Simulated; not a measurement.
Single-point calculation, with input and output: YbAg

YbAg (Pm-3m, 2 atoms in the cell), computed with DFT, r2SCAN, plane waves, PAW, spin-polarised.

The structure was built on a prototype by a generator; it need not be a known phase.

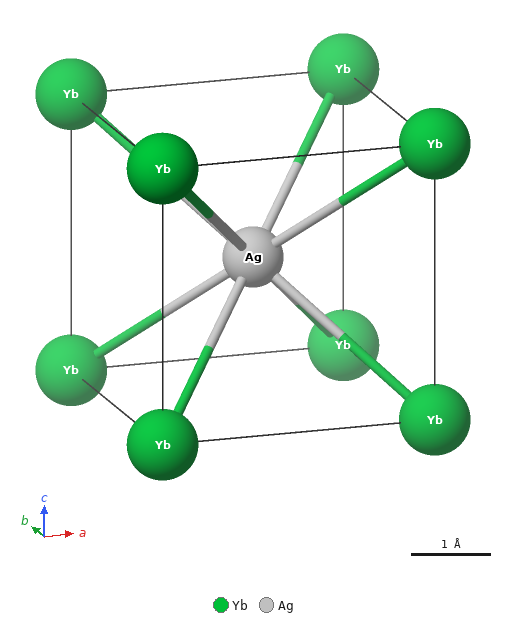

*The input geometry (ball-and-stick view of the cell of the calculation, seen slightly off an axis).*

Near neighbours in the crystal (not all of them lie inside the picture): Yb has 8 Ag at 3.19 Å; Ag has 8 Yb at 3.19 Å.

## Input file
```yaml
crystal:
  lattice:
    - [3.6786991306, 0.0, 0.0]
    - [0.0, 3.6786991306, 0.0]
    - [0.0, 0.0, 3.6786991306]
  atoms:
    - { symbol: Yb, position: [0.0, 0.0, 0.0], spin: 0.2 }
    - { symbol: Ag, position: [0.5, 0.5, 0.5], spin: 0.2 }
basis:
  ecutwfc: 420
  ecutrho_ratio: 4
kpoints:
  mp_grid: { grid: [8, 8, 8] }
hamiltonian:
  xc: r2scan
scf:
  occupations: { method: gaussian, width: 0.05 }
output:
  forces: true
  stress: true
magnetization:
  spin_polarized: true
```

Run on 4 threads of Arm Neoverse V1, 24 GiB of memory available, shared host.

Run as:
```bash
dft run input.yaml --threads 4 --pin off --max-ram 6144MiB --backend cpu --events-out ev --progress --plain --runs-dir out
```

## Log
```
Warning: basis.ecutwfc = 420 eV is below the records' recommended 500 eV, and the density's cutoff is lower with it unless basis.ecutrho_ratio is high enough to keep the records' density cutoff: compare with a run at a higher cutoff
Warning: basis.ecutrho_ratio = 4 (ecutrho = 1680 eV) is below the records' recommended 2000 eV
Warning: where an SCF of this run starts from atoms to list the orders of its open shells, Yb (site 0, from 0) starts with 0.44 μB on its 4f shell, in the place of the 0.20 μB that the deck gives it: an open f shell starts with all that it can hold by Hund's first rule. To start from spheres of the given moment, type scf.initial_density.shell_occupations: []
Engine: dft, aarch64-unknown-linux-gnu
Pseudopotentials: kind: paw
Pseudopotential: Yb, paw, valence charge 24, recommended cutoff 500 eV (meta_gga), Yb.paw
Pseudopotential: Ag, paw, valence charge 19, recommended cutoff 500 eV (meta_gga), Ag.paw
Functional definition: r2SCAN
  parameter k0 = 0.174
  parameter k1 = 0.065
  parameter a1 = 4.9479
  exchange = r2scan_x(k0 = k0, k1 = k1, a1 = a1)
  correlation = r2scan_c
Crystal: 2 atoms, lattice volume = 49.783 Å³
Basis set: ecut = 420 eV, 949 PW (Γ), exchange–correlation on 100×100×100 points (64 copies of the dense FFT grid, shifted against one another)
Bands: 27, of which v1, the nominal top of the filled ones, is band 22 counted from 1 (21 counted from 0)
Symmetry: 48 space group operations
Space group: Pm-3m (ITA 221), of the structure as read, at distance tolerance 3.7e-5 Å
Magnetic group: BNS 221.92 (UNI 1594), of the structure as read, at distance tolerance 3.7e-5 Å
k-points: 35 of 512
Non-local potential: Yb, projectors of the file, l = 0: 3, l = 1: 2, l = 2: 2, l = 3: 3
Non-local potential: Ag, projectors of the file, l = 0: 3, l = 1: 2, l = 2: 2, l = 3: 1
PAW form: soft (Blöchl's): semilocal exchange-correlation on the pseudo side does not see the compensation charge
PAW frozen core: Yb, regenerated for the run's functional (the file was generated under x = pbe(κ = 0.804, μ = 0.2195149727645171), c = pbe(β = 0.06672455060314922))
PAW frozen core: Ag, regenerated for the run's functional (the file was generated under x = pbe(κ = 0.804, μ = 0.2195149727645171), c = pbe(β = 0.06672455060314922))
PAW one-centre angular grid: Yb, 2702 points (default); XC on 160 Gauss nodes
PAW one-centre angular grid: Ag, 590 points (default); XC on 160 Gauss nodes
Initial density: superposition of atomic densities (chi_scale 0.1, normalization cell)
Starting moments: Σ|m| = 0.4 μB on 2 of 2 sites
Initial wavefunctions: pseudopotential atomic-orbital guess
Functional: x = r2scan, c = r2scan; τ floored in thin density (d = 2e-4 eV/Å³)
SCF iter   1: F=—  HF=-21410.534696 eV  |F-HF|=—  |Δ(HF+E_count)|=         —  Δρ=3.10e-2 (↑3.09e-2 ↓3.10e-2)  dr2=1.62e0  dr2_τ=8.91e-3  dr2_m=1.04e-1  M=0.266 μB ∫|m|=0.291 μB  β_m=0.51  ethr=3.10e-3  ⟨swp⟩=5.1  Hψ=8512  notcnv=0
Mixer restart at iter 1: flushing history
preconditioner: auto → Kerker (q_TF=auto, 2.662 Å⁻¹)  [metal: Δε(μ)=0.031 eV  Ē_g=9.796 eV  σ=0.050 eV  W_gap=0.32  n_scr=18 (ndim 8)  ℏωp=30.2 eV  f_vac=0.000  D(μ)=3.94/eV (n_scr^D=32)]
spin=Collinear: Kerker preconditioning applied to the charge; magnetization (m = ρ↑ − ρ↓) channel mixes plain (no charge-response kernel on spin).
SCF iter   2: F=—  HF=-21410.354778 eV  |F-HF|=—  |Δ(HF+E_count)|=   1.80e-1  Δρ=1.63e-2 (↑1.63e-2 ↓1.46e-2)  dr2=4.00e-1  dr2_τ=3.72e-3  dr2_m=2.73e-2  M=0.244 μB ∫|m|=0.262 μB  β_m=1.00  ethr=3.10e-3  ⟨swp⟩=3.3  Hψ=3839  notcnv=0  defer=70  κ⁻¹=1.0e0(r=1)
SCF iter   3: F=—  HF=-21410.359110 eV  |F-HF|=—  |Δ(HF+E_count)|=   4.33e-3  Δρ=5.90e-3 (↑5.53e-3 ↓5.90e-3)  dr2=5.24e-2  dr2_τ=5.76e-4  dr2_m=4.26e-4  M=0.188 μB ∫|m|=0.209 μB  β_m=1.00  ethr=9.29e-4  ⟨swp⟩=2.0  Hψ=3608  notcnv=0  defer=70  κ⁻¹=4.0e-2(r=2)
SCF iter   4: F=—  HF=-21410.393335 eV  |F-HF|=—  |Δ(HF+E_count)|=   3.42e-2  Δρ=4.16e-3 (↑4.05e-3 ↓4.16e-3)  dr2=2.29e-2  dr2_τ=4.43e-4  dr2_m=8.17e-6  M=0.164 μB ∫|m|=0.218 μB  β_m=1.00  ethr=1.22e-4  ⟨swp⟩=2.4  Hψ=3436  notcnv=0  defer=70  κ⁻¹=3.1e-3(r=3)
SCF iter   5: F=—  HF=-21410.430718 eV  |F-HF|=—  |Δ(HF+E_count)|=         —  Δρ=2.31e-3 (↑1.50e-3 ↓2.31e-3)  dr2=4.50e-3  dr2_τ=3.68e-5  dr2_m=1.24e-4  M=0.134 μB ∫|m|=0.208 μB  β_m=1.00  ethr=5.33e-5  ⟨swp⟩=2.3  Hψ=4013  notcnv=0  defer=70
Mixer restart at iter 5: flushing history
SCF iter   6: F=—  HF=-21410.433520 eV  |F-HF|=—  |Δ(HF+E_count)|=   2.80e-3  Δρ=1.86e-3 (↑1.07e-3 ↓1.86e-3)  dr2=2.90e-3  dr2_τ=1.85e-5  dr2_m=1.08e-4  M=0.137 μB ∫|m|=0.194 μB  β_m=1.00  ethr=1.05e-5  ⟨swp⟩=2.0  Hψ=3290  notcnv=0  defer=70  κ⁻¹=1.0e0(r=1)
SCF iter   7: F=—  HF=-21410.438561 eV  |F-HF|=—  |Δ(HF+E_count)|=   5.04e-3  Δρ=1.36e-3 (↑6.53e-4 ↓1.36e-3)  dr2=1.85e-3  dr2_τ=3.48e-6  dr2_m=8.00e-5  M=0.135 μB ∫|m|=0.157 μB  β_m=1.00  ethr=6.74e-6  ⟨swp⟩=2.0  Hψ=3115  notcnv=0  defer=70  κ⁻¹=2.1e-1(r=2)
SCF iter   8: F=—  HF=-21410.439748 eV  |F-HF|=—  |Δ(HF+E_count)|=   1.19e-3  Δρ=9.31e-4 (↑5.35e-4 ↓9.31e-4)  dr2=1.24e-3  dr2_τ=1.89e-6  dr2_m=3.29e-5  M=0.133 μB ∫|m|=0.146 μB  β_m=1.00  ethr=4.31e-6  ⟨swp⟩=2.0  Hψ=2723  notcnv=0  defer=70  κ⁻¹=4.2e-2(r=3)
SCF iter   9: F=—  HF=-21410.440854 eV  |F-HF|=—  |Δ(HF+E_count)|=   1.11e-3  Δρ=9.29e-4 (↑3.14e-4 ↓9.29e-4)  dr2=8.58e-4  dr2_τ=1.81e-6  dr2_m=5.11e-5  M=0.127 μB ∫|m|=0.145 μB  β_m=1.00  ethr=2.88e-6  ⟨swp⟩=2.3  Hψ=2794  notcnv=0  defer=70  κ⁻¹=1.7e-2(r=4)
SCF iter  10: F=—  HF=-21410.441408 eV  |F-HF|=—  |Δ(HF+E_count)|=   5.54e-4  Δρ=7.93e-4 (↑2.29e-4 ↓7.93e-4)  dr2=5.46e-4  dr2_τ=1.13e-6  dr2_m=4.92e-5  M=0.126 μB ∫|m|=0.140 μB  β_m=1.00  ethr=2.00e-6  ⟨swp⟩=2.3  Hψ=2647  notcnv=0  defer=70  κ⁻¹=5.0e-3(r=5)
SCF iter  11: F=—  HF=-21410.442109 eV  |F-HF|=—  |Δ(HF+E_count)|=   7.02e-4  Δρ=3.22e-4 (↑1.39e-4 ↓3.22e-4)  dr2=6.66e-5  dr2_τ=9.62e-7  dr2_m=7.51e-6  M=0.124 μB ∫|m|=0.127 μB  β_m=1.00  ethr=1.27e-6  ⟨swp⟩=2.1  Hψ=3137  notcnv=0  defer=70  κ⁻¹=9.5e-4(r=6)
SCF iter  12: F=—  HF=-21410.442167 eV  |F-HF|=—  |Δ(HF+E_count)|=   5.76e-5  Δρ=1.25e-4 (↑1.17e-4 ↓1.25e-4)  dr2=1.16e-5  dr2_τ=5.39e-7  dr2_m=3.79e-7  M=0.123 μB ∫|m|=0.124 μB  β_m=1.00  ethr=1.55e-7  ⟨swp⟩=2.3  Hψ=3760  notcnv=0  defer=68  κ⁻¹=9.0e-4(r=7)
SCF iter  13: F=—  HF=-21410.442244 eV  |F-HF|=—  |Δ(HF+E_count)|=   7.70e-5  Δρ=1.07e-4 (↑5.03e-5 ↓1.07e-4)  dr2=6.98e-6  dr2_τ=1.63e-7  dr2_m=8.03e-7  M=0.123 μB ∫|m|=0.125 μB  β_m=1.00  ethr=2.70e-8  ⟨swp⟩=2.2  Hψ=3461  notcnv=0  defer=68  κ⁻¹=6.5e-4(r=8)
SCF iter  14: F=—  HF=-21410.442262 eV  |F-HF|=—  |Δ(HF+E_count)|=   1.75e-5  Δρ=3.02e-5 (↑3.02e-5 ↓2.32e-5)  dr2=6.72e-7  dr2_τ=1.28e-8  dr2_m=7.24e-8  M=0.123 μB ∫|m|=0.124 μB  β_m=1.00  ethr=1.62e-8  ⟨swp⟩=2.5  Hψ=3509  notcnv=0  defer=68  κ⁻¹=2.2e-4(r=8)
SCF iter  15: F=—  HF=-21410.442263 eV  |F-HF|=—  |Δ(HF+E_count)|=   1.63e-6  Δρ=1.95e-5 (↑1.41e-5 ↓1.95e-5)  dr2=3.55e-7  dr2_τ=3.99e-9  dr2_m=1.03e-8  M=0.123 μB ∫|m|=0.124 μB  β_m=1.00  ethr=1.56e-9  ⟨swp⟩=2.5  Hψ=3367  notcnv=0  defer=68  κ⁻¹=2.1e-4(r=8)
SCF iter  16: F=—  HF=-21410.442264 eV  |F-HF|=—  |Δ(HF+E_count)|=   7.37e-7  Δρ=9.30e-6 (↑8.70e-6 ↓9.30e-6)  dr2=5.81e-8  dr2_τ=1.11e-9  dr2_m=1.58e-8  M=0.123 μB ∫|m|=0.124 μB  β_m=1.00  ethr=8.27e-10  ⟨swp⟩=2.2  Hψ=3184  notcnv=0  defer=68  κ⁻¹=3.0e-5(r=8)
SCF iter  17: F=—  HF=-21410.442264 eV  |F-HF|=—  |Δ(HF+E_count)|=   1.13e-7  Δρ=3.39e-6 (↑2.36e-6 ↓3.39e-6)  dr2=1.50e-8  dr2_τ=1.26e-10  dr2_m=5.02e-10  M=0.123 μB ∫|m|=0.124 μB  β_m=1.00  ethr=1.35e-10  ⟨swp⟩=2.2  Hψ=3411  notcnv=0  defer=68  κ⁻¹=5.9e-6(r=8)
SCF iter  18: F=—  HF=-21410.442264 eV  |F-HF|=—  |Δ(HF+E_count)|=   1.56e-8  Δρ=3.55e-6 (↑2.17e-6 ↓3.55e-6)  dr2=1.55e-8  dr2_τ=6.50e-11  dr2_m=3.59e-10  M=0.123 μB ∫|m|=0.124 μB  β_m=1.00  ethr=3.50e-11  ⟨swp⟩=2.2  Hψ=2833  notcnv=0  defer=68  κ⁻¹=8.2e-7(r=8)
iter 19 did not close the SCF: its close was put off for a magnetic moment that had not settled (scf_convergence_deferred on its scf_iter line)
SCF iter  19: F=-21410.442264 eV  HF=-21410.442264 eV  |F-HF|=7.75e-9  |Δ(HF+E_count)|=   2.06e-8  Δρ=2.42e-6 (↑2.42e-6 ↓1.87e-6)  dr2=8.85e-9  dr2_τ=1.56e-11  dr2_m=8.62e-11  M=0.123 μB ∫|m|=0.124 μB  β_m=1.00  ethr=3.50e-11  ⟨swp⟩=3.0  Hψ=7643  notcnv=0  κ⁻¹=2.9e-6(r=8)
SCF iter  20: F=—  HF=-21410.442264 eV  |F-HF|=—  |Δ(HF+E_count)|=   4.66e-9  Δρ=1.32e-6 (↑6.33e-7 ↓1.32e-6)  dr2=1.17e-9  dr2_τ=6.08e-12  dr2_m=1.45e-10  M=0.123 μB ∫|m|=0.125 μB  β_m=1.00  ethr=2.06e-11  ⟨swp⟩=2.0  Hψ=3086  notcnv=0  defer=68  κ⁻¹=8.7e-6(r=8)
iter 21 did not close the SCF: its close was put off for a magnetic moment that had not settled (scf_convergence_deferred on its scf_iter line)
SCF iter  21: F=-21410.442264 eV  HF=-21410.442264 eV  |F-HF|=1.75e-8  |Δ(HF+E_count)|=   6.95e-9  Δρ=4.61e-6 (↑1.33e-6 ↓4.61e-6)  dr2=1.48e-8  dr2_τ=5.35e-12  dr2_m=1.25e-9  M=0.123 μB ∫|m|=0.124 μB  β_m=1.00  ethr=2.73e-12  ⟨swp⟩=2.0  Hψ=6596  notcnv=0  κ⁻¹=1.1e-5(r=8)
iter 22 did not close the SCF: its close was put off for a magnetic moment that had not settled (scf_convergence_deferred on its scf_iter line)
SCF iter  22: F=-21410.442264 eV  HF=-21410.442264 eV  |F-HF|=8.42e-9  |Δ(HF+E_count)|=  3.27e-10  Δρ=2.97e-6 (↑1.18e-6 ↓2.97e-6)  dr2=7.35e-9  dr2_τ=1.69e-12  dr2_m=3.67e-10  M=0.123 μB ∫|m|=0.124 μB  β_m=1.00  ethr=2.73e-12  ⟨swp⟩=1.3  Hψ=4700  notcnv=0  κ⁻¹=1.0e-4(r=8)
SCF iter  23: F=-21410.442264 eV  HF=-21410.442264 eV  |F-HF|=3.64e-10  |Δ(HF+E_count)|=  4.22e-10  Δρ=6.45e-7 (↑2.77e-7 ↓6.45e-7)  dr2=3.55e-10  dr2_τ=1.58e-13  dr2_m=1.60e-11  M=0.123 μB ∫|m|=0.124 μB  ethr=2.73e-12  ⟨swp⟩=1.6  Hψ=5018  notcnv=0
SCF 1 converged in 23 iterations: F = -21410.442264 eV  dr2 = 3.55e-10
  greatest PAW one-centre occupation: 1.000 electrons in one spin orbital (limit 2), on the Ag atom at site 1 (counted from 0), in its partial waves of l = 0
```

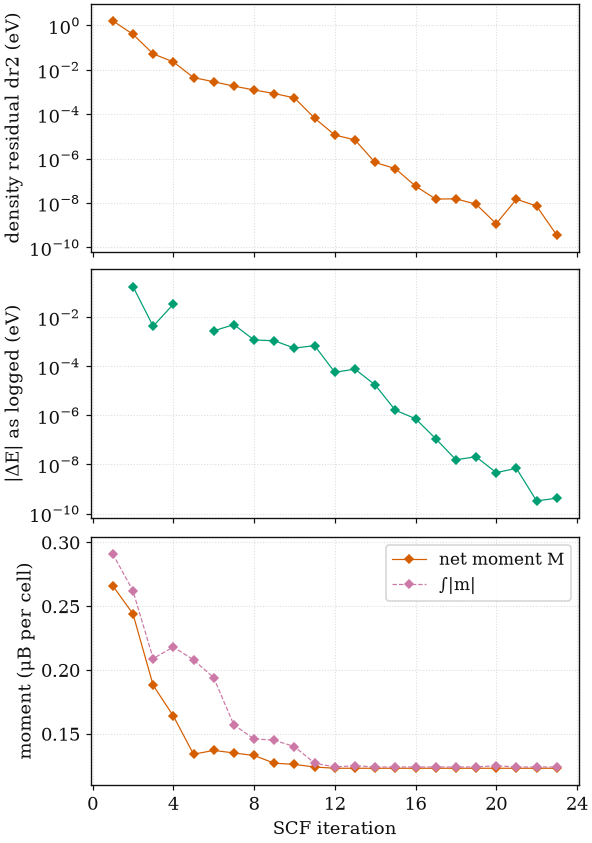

*Convergence of the self-consistent field: density residual dr2, size of the energy change and magnetic moment against the SCF iteration.*

The residual comes down, with one marked jump up, by a factor of about 15, at step 21. The net moment goes from 0.3 to 0.1 μB per cell.

```
this state was not tested for a lower state beside it, because the mixer in use, unlike msr1, does not test its closes by its own steps (another_mixer; see scf.mixing.algorithm and scf.lower_state_search)
SCF converged after 23 iterations
Magnetization: 0.1230 μB (21.5615 up, 21.4385 down)
Absolute magnetization: 0.1247 μB (∫|ρ↑−ρ↓|, with the PAW one-centre terms)
Spin contamination: 0.0054 ħ² per cell (⟨S²⟩ above its minimum at these occupations)
Per-site moments (μB) at R_I (Å): [(0.1155734298244037, 1.314161846241473), (0.001286637760842362, 1.314161846241473)]
Free energy (F): -21410.442264 eV
Harris-Foulkes:  -21410.442264 eV  (|F-HF|=3.64e-10)
Internal energy: -21410.439005 eV  (E = F + TS)
E sigma→0 (E₀):  -21410.440634 eV
Entropy (-TS):   -0.003259 eV (-1.630 meV/atom)
Fermi energy:    13.614199 eV
--- Per-component energies (eV) ---
  E_band       = -267.203339
  E_kinetic    = 883.046492
  E_local      = -8308.273600  (includes V_loc(G=0)·N_el)
  E_nonlocal   = 622.556515
  E_hartree    = 3649.348528
  E_xc         = -339.547571
  E_vxc        = -493.604007  (∫ρ·V_xc dr)
  E_paw        = -11283.288392  (= ΣΔE_a)
  E_vpaw       = -303.479804  (= ΣTr[D̂ρ^β])
  E_aug_tail   = 0.000308  (compensation charges beyond the density's cutoff)
  E_vtau       = 33.855387  (kinetic-family band-sum trace: ∫τ·v_τ [+ j·A + Jᵃ·Aᵃ] dr)
  E_ewald      = -6634.621181
  E_core_change = 0.339896  (= ΣΔE_core)
  E_smearing   = -0.003259  (= −TS)
  E_closure    = 0.000000  (closes the sum)
  Σ components = -21410.442264   (vs F -21410.442264, Δ=0.00e0)
--- Forces (eV/Å), atoms counted from 1 ---
  atom   1  Yb     0.00000000     0.00000000     0.00000000
  atom   2  Ag     0.00000000    -0.00000000     0.00000000
  max |Σ_I F_I| component: 8.87e-29 eV/Å
--- Stress (GPa, compression-positive) ---
       -2.084584       0.000000       0.000000
       -0.000000      -2.084584       0.000000
        0.000000       0.000000      -2.084584
  P = ⅓ Tr σ = -2.0846 GPa (-20.846 kbar)
```

## Key numbers

| quantity | value |
| --- | --- |
| outcome | converged |
| space group (tolerance 0.01 Å) | Pm-3m (221) |
| electrons treated | 43 |
| free energy | −21410.4423 eV |
| Fermi energy | 13.614 eV |
| net moment of the cell | 0.12 μB |
| integrated absolute moment | 0.12 μB |
| pressure | −2.08 GPa |
| largest force (length of the vector) | under 0.001 eV/Å |
| wall time | 7.8 s (CPU time 29 s) |
| peak memory | 0.47 GiB |

Settings chosen away from the usual ones: magnetization = {"spin_polarized": true}, hamiltonian.xc = "r2scan". Warnings of the run: the cutoff is below the recommended one; the state was not tested for a lower one.
